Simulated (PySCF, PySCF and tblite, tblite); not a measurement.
**C6H13FGe: telling isomers apart by computed NMR**

Can the signals of one isomer of C6H13FGe be assigned among several candidates?

Computed with tblite 0.8.0 (tight binding) and PySCF 2.14.0 (DFT, with response routines of our own); each step states its level. Atoms count from 0 throughout.

## (1) The molecule as given

21 atoms, charge 0, multiplicity 1; geometry from: UFF geometry. This is the first candidate.

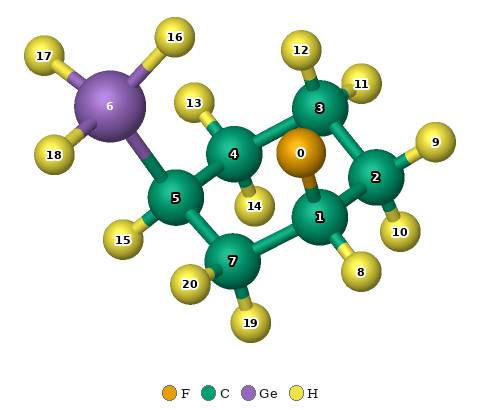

The starting geometry (fluorine amber, carbon teal, germanium purple, hydrogen yellow), atoms numbered.

## (2) GFN2-xTB relaxation, isomer A, conformer 1

The job: settings as JSON, then the geometry in Å.

```
{"job": {"xc": "GFN2-xTB", "basis": "xTB", "kind": "relax"}, "charge": 0, "multiplicity": 1}
F      0.491400     1.624100     1.360800
C      1.163500     0.458400     1.087300
C      1.800200     0.508100    -0.299700
C      0.715100     0.501300    -1.402600
C     -0.176000    -0.750400    -1.260900
C     -0.817700    -0.873900     0.124100
Ge    -2.286800     0.403100     0.361400
C      0.244100    -0.756700     1.254100
H      1.991700     0.364800     1.845400
H      2.392000     1.437700    -0.394600
H      2.470900    -0.357200    -0.443000
H      1.205700     0.483600    -2.388000
H      0.094100     1.417000    -1.322900
H     -0.964700    -0.716000    -2.048000
H      0.438000    -1.645000    -1.463300
H     -1.278000    -1.880400     0.210400
H     -1.821800     1.865700     0.155800
H     -3.398900     0.076000    -0.668300
H     -2.866700     0.251600     1.800700
H      0.866200    -1.681200     1.247900
H     -0.271200    -0.713900     2.243000
```

Command:

```sh
$ OMP_NUM_THREADS=1 python ens_run.py task.json out
```

One launch serves the whole session.

Standard output:

```text
step      E/eV     max force
  0    -711.34089    1.373
  1    -711.43519    0.596
  2    -711.49174    0.435
  3    -711.51192    0.328
  4    -711.52597    0.317
  5    -711.53365    0.267
  6    -711.54137    0.294
  7    -711.54896    0.293
  8    -711.55553    0.293
  9    -711.56033    0.190
 10    -711.56519    0.215
 11    -711.57103    0.295
 12    -711.57657    0.247
 13    -711.58016    0.124
 14    -711.58232    0.099
 15    -711.58417    0.112
 16    -711.58639    0.147
 17    -711.58863    0.119
 18    -711.59028    0.115
 19    -711.59149    0.103
 20    -711.59276    0.102
 21    -711.59416    0.107
 22    -711.59547    0.084
 23    -711.59653    0.093
 24    -711.59749    0.087
 25    -711.59849    0.079
 26    -711.59942    0.066
 27    -711.60015    0.075
 28    -711.60077    0.072
 29    -711.60151    0.078
 30    -711.60249    0.073
 31    -711.60361    0.076
 32    -711.60464    0.092
 33    -711.60552    0.093
 34    -711.60641    0.090
 35    -711.60746    0.079
 36    -711.60865    0.075
 37    -711.60979    0.090
 38    -711.61070    0.069
 39    -711.61147    0.069
 40    -711.61232    0.074
 41    -711.61344    0.114
 42    -711.61487    0.140
 43    -711.61635    0.107
 44    -711.61748    0.062
 45    -711.61815    0.059
 46    -711.61864    0.068
 47    -711.61912    0.065
 48    -711.61956    0.037
 49    -711.61956    0.037
 50    -711.61973    0.032
 51    -711.61996    0.029
 52    -711.62006    0.027
 53    -711.62037    0.035
 54    -711.62061    0.039
 55    -711.62089    0.046
 56    -711.62118    0.041
 57    -711.62153    0.050
 58    -711.62184    0.042
 59    -711.62208    0.037
 60    -711.62232    0.036
 61    -711.62266    0.057
 62    -711.62315    0.083
 63    -711.62368    0.081
 64    -711.62410    0.047
 65    -711.62438    0.036
 66    -711.62463    0.032
 67    -711.62488    0.048
 68    -711.62509    0.043
 69    -711.62525    0.026
 70    -711.62540    0.027
 71    -711.62555    0.031
 72    -711.62569    0.032
 73    -711.62580    0.024
 74    -711.62589    0.019
 75    -711.62598    0.020
 76    -711.62606    0.023
 77    -711.62612    0.017
 78    -711.62618    0.017
 79    -711.62624    0.017
 80    -711.62631    0.026
 81    -711.62638    0.023
 82    -711.62643    0.019
 83    -711.62649    0.017
 84    -711.62655    0.023
 85    -711.62661    0.027
 86    -711.62668    0.021
 87    -711.62674    0.016
 88    -711.62679    0.015
 89    -711.62682    0.013
 90    -711.62684    0.011
 91    -711.62687    0.011
 92    -711.62691    0.013
 93    -711.62694    0.012
 94    -711.62697    0.011
 95    -711.62699    0.009
 96    -711.62701    0.011
 97    -711.62703    0.010
 98    -711.62705    0.010
 99    -711.62707    0.012
100    -711.62708    0.010
101    -711.62710    0.010
102    -711.62711    0.008
103    -711.62712    0.008
104    -711.62713    0.008
105    -711.62714    0.007
106    -711.62715    0.008
107    -711.62716    0.007
108    -711.62716    0.005
109    -711.62717    0.005
110    -711.62717    0.007
111    -711.62718    0.005
112    -711.62718    0.005
113    -711.62719    0.005
114    -711.62719    0.004
115    -711.62719    0.004
```

Gain 0.286 eV; displacement 0.22 Å root mean square.

GFN2-xTB relaxation, isomer A, conformer 2:

The job: settings as JSON, then the geometry in Å.

```
{"job": {"xc": "GFN2-xTB", "basis": "xTB", "kind": "relax"}, "charge": 0, "multiplicity": 1}
F      1.498800    -0.734500     2.582100
C      1.125700    -0.733200     1.236900
C      1.954000     0.320500     0.498600
C      1.520100     0.410400    -0.985300
C      0.015600     0.674100    -1.095200
C     -0.803800    -0.389400    -0.355200
Ge    -2.703700     0.026900    -0.480100
C     -0.368100    -0.459400     1.126700
H      1.364300    -1.746100     0.829800
H      1.798400     1.315400     0.981600
H      3.021600     0.065500     0.549700
H      1.768000    -0.554900    -1.487900
H      2.079800     1.220200    -1.467600
H     -0.205200     1.685000    -0.696800
H     -0.266300     0.677200    -2.176400
H     -0.640000    -1.378300    -0.819500
H     -2.973900     1.404000     0.184900
H     -3.125600     0.063800    -1.967500
H     -3.516600    -1.068900     0.266000
H     -0.928700    -1.279600     1.633600
H     -0.623100     0.498200     1.641000
```

Standard output:

```text
step      E/eV     max force
  0    -711.31385    0.940
  1    -711.39421    0.587
  2    -711.44518    0.377
  3    -711.45979    0.320
  4    -711.46820    0.258
  5    -711.47276    0.130
  6    -711.47634    0.219
  7    -711.47907    0.186
  8    -711.48139    0.127
  9    -711.48309    0.093
 10    -711.48454    0.111
 11    -711.48578    0.122
 12    -711.48674    0.083
 13    -711.48734    0.046
 14    -711.48771    0.040
 15    -711.48801    0.045
 16    -711.48831    0.043
 17    -711.48856    0.037
 18    -711.48856    0.037
 19    -711.48866    0.034
 20    -711.48884    0.022
 21    -711.48889    0.019
 22    -711.48902    0.027
 23    -711.48910    0.031
 24    -711.48921    0.024
 25    -711.48929    0.022
 26    -711.48938    0.020
 27    -711.48945    0.021
 28    -711.48951    0.019
 29    -711.48957    0.016
 30    -711.48963    0.016
 31    -711.48967    0.019
 32    -711.48971    0.022
 33    -711.48975    0.021
 34    -711.48979    0.014
 35    -711.48983    0.012
 36    -711.48985    0.008
 37    -711.48986    0.007
 38    -711.48987    0.004
 39    -711.48987    0.004
 40    -711.48988    0.007
 41    -711.48988    0.011
 42    -711.48989    0.011
 43    -711.48990    0.006
 44    -711.48990    0.005
 45    -711.48991    0.005
 46    -711.48991    0.008
 47    -711.48992    0.007
 48    -711.48992    0.004
 49    -711.48992    0.004
```

Gain 0.176 eV; displacement 0.05 Å root mean square.

## (3) Shieldings, isomer A, conformer 1: WP04/6-31G*

The job: settings as JSON, then the geometry in Å.

```
{"job": {"xc": "WP04", "basis": "6-31G*", "kind": "nmr", "pop": true}, "charge": 0, "multiplicity": 1}
F      0.227221     1.469058     1.307012
C      1.084977     0.388886     1.100812
C      1.759169     0.537609    -0.256226
C      0.731619     0.477404    -1.382837
C     -0.121297    -0.781600    -1.283940
C     -0.800098    -0.879540     0.078520
Ge    -2.189520     0.522551     0.387156
C      0.251600    -0.877873     1.180101
H      1.819015     0.438964     1.915475
H      2.296588     1.487210    -0.291791
H      2.484895    -0.271337    -0.361030
H      1.244281     0.507705    -2.346433
H      0.085276     1.355403    -1.319045
H     -0.877872    -0.771945    -2.073207
H      0.511420    -1.662462    -1.438972
H     -1.333429    -1.836580     0.128160
H     -1.941000     1.872284    -0.193960
H     -3.470255     0.035957    -0.239594
H     -2.459411     0.670769     1.848378
H      0.919109    -1.738149     1.081594
H     -0.231208    -0.927371     2.159353
```

Standard output:

```text
coarse grid: 75936 points
cycle   1  E = -2431.9416309297  dE =  1.232e-01  |g| = 9.045e-01  |ddm| = 4.097e+00
cycle   2  E = -2431.7544721174  dE =  1.872e-01  |g| = 1.339e+00  |ddm| = 2.053e+00
cycle   3  E = -2432.1129230012  dE = -3.585e-01  |g| = 1.167e-01  |ddm| = 1.337e+00
cycle   4  E = -2432.1152956757  dE = -2.373e-03  |g| = 4.906e-02  |ddm| = 1.329e-01
cycle   5  E = -2432.1157882524  dE = -4.926e-04  |g| = 1.296e-02  |ddm| = 5.417e-02
cycle   6  E = -2432.1158233406  dE = -3.509e-05  |g| = 4.016e-03  |ddm| = 1.574e-02
cycle   7  E = -2432.1158265791  dE = -3.238e-06  |g| = 7.056e-04  |ddm| = 3.896e-03
final grid: 161728 points
cycle   8  E = -2432.1159005734  dE = -9.307e-08  |g| = 1.080e-03  |ddm| = 4.363e-03
cycle   9  E = -2432.1159001262  dE =  4.472e-07  |g| = 1.694e-03  |ddm| = 2.800e-03
cycle  10  E = -2432.1159008870  dE = -7.607e-07  |g| = 8.008e-05  |ddm| = 1.708e-03
cycle  11  E = -2432.1159008884  dE = -1.397e-09  |g| = 1.950e-05  |ddm| = 9.311e-05
cycle  12  E = -2432.1159008884  dE = -7.640e-11  |g| = 5.615e-06  |ddm| = 2.102e-05
converged SCF energy = -2432.1159008884

GIAO shielding tensors (ppm)
atom      isotropic    diamagn.    paramagn.     s11        s22        s33       span
  0 F      387.232     479.055     -91.823    355.333    390.764    415.598     60.266
  1 C       97.267     239.108    -141.842     61.625     79.907    150.269     88.644
  2 C      153.530     247.348     -93.817    146.636    154.387    159.568     12.931
  3 C      162.723     246.526     -83.803    156.230    161.655    170.285     14.056
  4 C      156.013     245.906     -89.893    150.929    155.082    162.029     11.100
  5 C      158.269     240.511     -82.242    150.570    161.296    162.941     12.370
  6 Ge    1658.875    2762.715   -1103.839   1590.202   1615.475   1770.948    180.746
  7 C      149.295     248.686     -99.390    141.739    149.511    156.636     14.896
  8 H       27.686      28.232      -0.546     24.709     26.469     31.881      7.172
  9 H       30.657      29.413       1.244     26.793     28.485     36.693      9.900
 10 H       31.338      30.782       0.556     28.433     28.790     36.793      8.361
 11 H       31.223      29.956       1.267     26.540     29.144     37.983     11.443
 12 H       30.436      32.919      -2.483     26.876     30.570     33.862      6.987
 13 H       30.820      30.548       0.272     26.664     29.371     36.424      9.760
 14 H       31.063      31.304      -0.241     26.936     29.363     36.892      9.956
 15 H       31.098      29.454       1.644     27.223     28.755     37.316     10.094
 16 H       29.176      31.994      -2.818     22.403     25.885     39.240     16.837
 17 H       29.435      30.239      -0.804     22.472     24.105     41.728     19.256
 18 H       29.437      31.034      -1.597     22.501     25.216     40.593     18.093
 19 H       31.095      31.318      -0.224     28.088     28.523     36.673      8.585
 20 H       30.451      30.688      -0.237     26.696     28.718     35.939      9.243
```

Run time: 38 s. Hardware: 1 thread of Arm Neoverse V2, shared host; peak memory 0.86 GiB.

This run: HOMO -8.95 eV, LUMO -0.10 eV; dipole 2.48 D.

Orbitals, density, ELF and potential are computed afterwards from the orbital file.

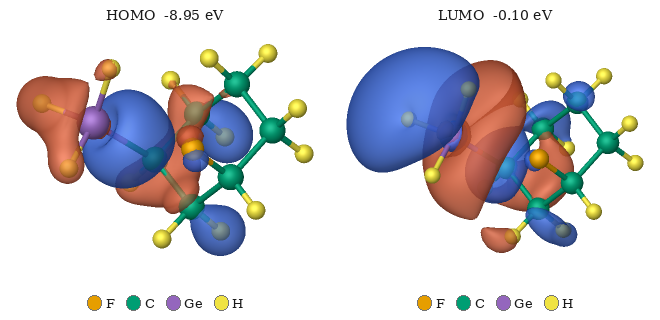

Frontier orbitals at WP04/6-31G*; each surface holds 70 % of the orbital's density, blue and red mark the sign.

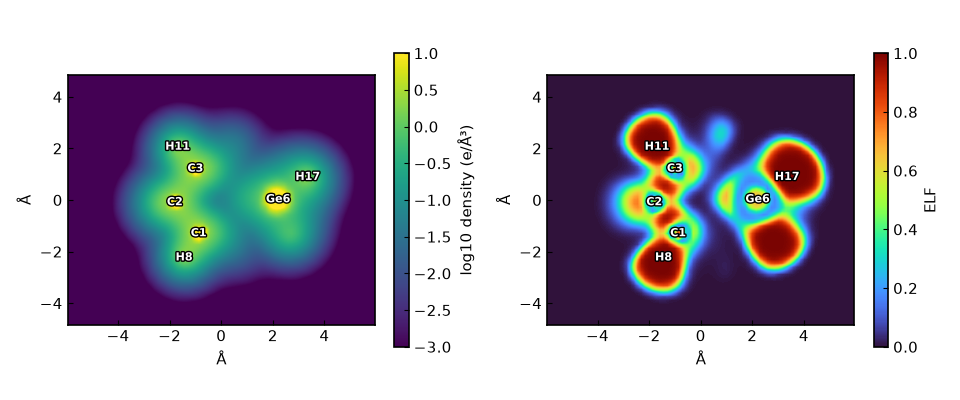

Density (left) and ELF (right) in a plane through or near 7 of the atoms.

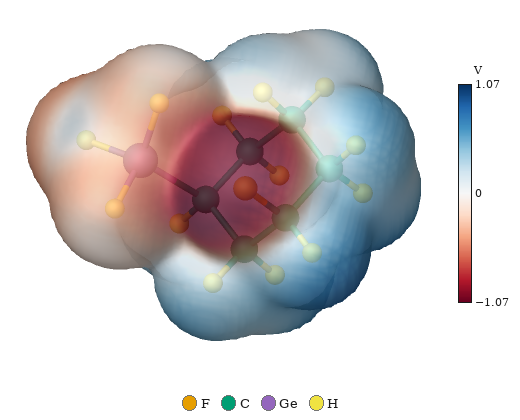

Electrostatic potential on the surface of density 0.002 e/bohr³; red is low, blue high. It runs from -1.07 V near F0 to 0.83 V near H10.

## (4) Single-point energy, isomer A, conformer 1: PBE0/def2-SVP

Changed since step 3:

```diff
@@ -1,2 +1,2 @@
-{"job": {"xc": "WP04", "basis": "6-31G*", "kind": "nmr", "pop": true}, "charge": 0, "multiplicity": 1}
+{"job": {"xc": "PBE0", "basis": "def2-SVP", "kind": "sp"}, "charge": 0, "multiplicity": 1}
 F      0.227221     1.469058     1.307012
```

Standard output:

```text
coarse grid: 75936 points
cycle   1  E = -2412.0901734365  dE =  2.249e-01  |g| = 6.171e-01  |ddm| = 4.559e+00
cycle   2  E = -2412.0545958573  dE =  3.558e-02  |g| = 7.777e-01  |ddm| = 1.282e+00
cycle   3  E = -2412.1582606183  dE = -1.037e-01  |g| = 7.322e-02  |ddm| = 7.573e-01
cycle   4  E = -2412.1590696071  dE = -8.090e-04  |g| = 2.965e-02  |ddm| = 8.139e-02
cycle   5  E = -2412.1592052288  dE = -1.356e-04  |g| = 6.134e-03  |ddm| = 3.300e-02
cycle   6  E = -2412.1592124860  dE = -7.257e-06  |g| = 2.003e-03  |ddm| = 1.051e-02
final grid: 161728 points
cycle   7  E = -2412.1592749704  dE =  8.119e-07  |g| = 2.800e-03  |ddm| = 6.394e-03
cycle   8  E = -2412.1592728998  dE =  2.071e-06  |g| = 4.055e-03  |ddm| = 7.409e-03
cycle   9  E = -2412.1592768615  dE = -3.962e-06  |g| = 1.753e-04  |ddm| = 4.404e-03
cycle  10  E = -2412.1592768658  dE = -4.257e-09  |g| = 2.197e-05  |ddm| = 1.494e-04
cycle  11  E = -2412.1592768659  dE = -9.641e-11  |g| = 6.403e-06  |ddm| = 3.337e-05
converged SCF energy = -2412.1592768659
```

Wall time 19 s (1 thread of Arm Neoverse V2, shared host); peak memory 0.79 GiB.

In short: HOMO -7.95 eV, LUMO 1.33 eV; dipole 2.52 D.

## (5) Shieldings, isomer A, conformer 2: WP04/6-31G*

The job: settings as JSON, then the geometry in Å.

```
{"job": {"xc": "WP04", "basis": "6-31G*", "kind": "nmr", "pop": false}, "charge": 0, "multiplicity": 1}
F      1.506693    -0.769022     2.550264
C      1.136405    -0.735705     1.214728
C      1.948048     0.331632     0.492295
C      1.527068     0.392083    -0.972837
C      0.032292     0.677284    -1.087216
C     -0.784930    -0.378303    -0.348109
Ge    -2.727330     0.012727    -0.481673
C     -0.356494    -0.451625     1.113325
H      1.369236    -1.733901     0.819000
H      1.765405     1.294490     0.974561
H      3.012349     0.105757     0.580626
H      1.752895    -0.562752    -1.454393
H      2.096110     1.169296    -1.486405
H     -0.180804     1.662404    -0.662135
H     -0.260782     0.699809    -2.140482
H     -0.592888    -1.351930    -0.812634
H     -3.042109     1.337830     0.135120
H     -3.180814     0.067033    -1.906369
H     -3.553545    -1.016350     0.221030
H     -0.912489    -1.233133     1.638405
H     -0.563235     0.499320     1.612427
```

Standard output:

```text
coarse grid: 75936 points
cycle   1  E = -2431.9469429459  dE =  9.055e-02  |g| = 9.108e-01  |ddm| = 4.101e+00
cycle   2  E = -2431.7999866680  dE =  1.470e-01  |g| = 1.270e+00  |ddm| = 2.037e+00
cycle   3  E = -2432.1188678642  dE = -3.189e-01  |g| = 1.001e-01  |ddm| = 1.277e+00
cycle   4  E = -2432.1205928200  dE = -1.725e-03  |g| = 4.328e-02  |ddm| = 1.135e-01
cycle   5  E = -2432.1209772066  dE = -3.844e-04  |g| = 1.036e-02  |ddm| = 4.601e-02
cycle   6  E = -2432.1209997508  dE = -2.254e-05  |g| = 3.978e-03  |ddm| = 1.415e-02
cycle   7  E = -2432.1210025442  dE = -2.793e-06  |g| = 6.548e-04  |ddm| = 3.927e-03
final grid: 161728 points
cycle   8  E = -2432.1210558128  dE = -1.530e-08  |g| = 9.804e-04  |ddm| = 3.308e-03
cycle   9  E = -2432.1210554129  dE =  3.999e-07  |g| = 1.590e-03  |ddm| = 2.643e-03
cycle  10  E = -2432.1210560734  dE = -6.605e-07  |g| = 7.817e-05  |ddm| = 1.618e-03
cycle  11  E = -2432.1210560747  dE = -1.284e-09  |g| = 2.277e-05  |ddm| = 9.776e-05
cycle  12  E = -2432.1210560748  dE = -9.368e-11  |g| = 3.764e-06  |ddm| = 2.047e-05
converged SCF energy = -2432.1210560748

GIAO shielding tensors (ppm)
atom      isotropic    diamagn.    paramagn.     s11        s22        s33       span
  0 F      380.184     470.463     -90.279    361.044    368.436    411.072     50.028
  1 C       96.351     244.170    -147.819     61.659     80.470    146.925     85.266
  2 C      151.319     247.053     -95.734    143.429    151.160    159.368     15.939
  3 C      157.775     246.315     -88.541    150.908    153.905    168.512     17.604
  4 C      154.741     246.973     -92.232    149.020    152.109    163.094     14.073
  5 C      157.938     244.337     -86.399    148.721    157.590    167.504     18.783
  6 Ge    1649.944    2762.782   -1112.839   1586.931   1593.392   1769.508    182.578
  7 C      148.103     248.604    -100.501    135.761    145.112    163.435     27.674
  8 H       28.083      30.543      -2.460     25.113     28.753     30.383      5.270
  9 H       31.064      31.501      -0.437     28.880     29.172     35.140      6.260
 10 H       30.608      28.749       1.859     26.650     29.032     36.140      9.490
 11 H       31.363      31.326       0.037     27.905     29.753     36.430      8.526
 12 H       30.913      29.429       1.485     26.110     29.204     37.427     11.317
 13 H       31.346      33.121      -1.776     26.790     31.923     35.323      8.533
 14 H       30.991      31.261      -0.270     25.336     31.533     36.105     10.768
 15 H       31.449      32.062      -0.613     27.855     31.023     35.467      7.612
 16 H       29.680      31.064      -1.384     23.151     25.382     40.506     17.355
 17 H       29.465      30.209      -0.745     22.659     24.564     41.171     18.512
 18 H       29.464      30.170      -0.705     22.643     24.521     41.229     18.586
 19 H       30.490      31.105      -0.615     25.319     31.152     34.999      9.680
 20 H       31.003      33.170      -2.167     27.266     31.677     34.067      6.800
```

It took 28 s on 1 thread of Arm Neoverse V2, shared host; peak memory 0.85 GiB.

Key values: HOMO -8.82 eV, LUMO -0.52 eV; dipole 1.85 D.

## (6) Single-point energy, isomer A, conformer 2: PBE0/def2-SVP

Changed since step 5:

```diff
@@ -1,2 +1,2 @@
-{"job": {"xc": "WP04", "basis": "6-31G*", "kind": "nmr", "pop": false}, "charge": 0, "multiplicity": 1}
+{"job": {"xc": "PBE0", "basis": "def2-SVP", "kind": "sp"}, "charge": 0, "multiplicity": 1}
 F      1.506693    -0.769022     2.550264
```

Standard output:

```text
coarse grid: 75936 points
cycle   1  E = -2412.0905766580  dE =  1.938e-01  |g| = 6.289e-01  |ddm| = 4.543e+00
cycle   2  E = -2412.0601998781  dE =  3.038e-02  |g| = 7.749e-01  |ddm| = 1.671e+00
cycle   3  E = -2412.1605554245  dE = -1.004e-01  |g| = 5.758e-02  |ddm| = 9.958e-01
cycle   4  E = -2412.1610280670  dE = -4.726e-04  |g| = 2.906e-02  |ddm| = 7.276e-02
cycle   5  E = -2412.1611718382  dE = -1.438e-04  |g| = 5.863e-03  |ddm| = 3.562e-02
cycle   6  E = -2412.1611787660  dE = -6.928e-06  |g| = 1.940e-03  |ddm| = 9.846e-03
final grid: 161728 points
cycle   7  E = -2412.1612338855  dE =  8.287e-07  |g| = 2.722e-03  |ddm| = 6.139e-03
cycle   8  E = -2412.1612318248  dE =  2.061e-06  |g| = 3.990e-03  |ddm| = 7.698e-03
cycle   9  E = -2412.1612356891  dE = -3.864e-06  |g| = 2.003e-04  |ddm| = 4.708e-03
cycle  10  E = -2412.1612356954  dE = -6.346e-09  |g| = 2.156e-05  |ddm| = 2.079e-04
cycle  11  E = -2412.1612356955  dE = -9.823e-11  |g| = 5.860e-06  |ddm| = 3.148e-05
converged SCF energy = -2412.1612356955
```

Run time: 19 s. Hardware: 1 thread of Arm Neoverse V2, shared host; peak memory 0.77 GiB.

Key values: HOMO -7.80 eV, LUMO 1.04 eV; dipole 1.78 D.

[end of part 1 of 4]
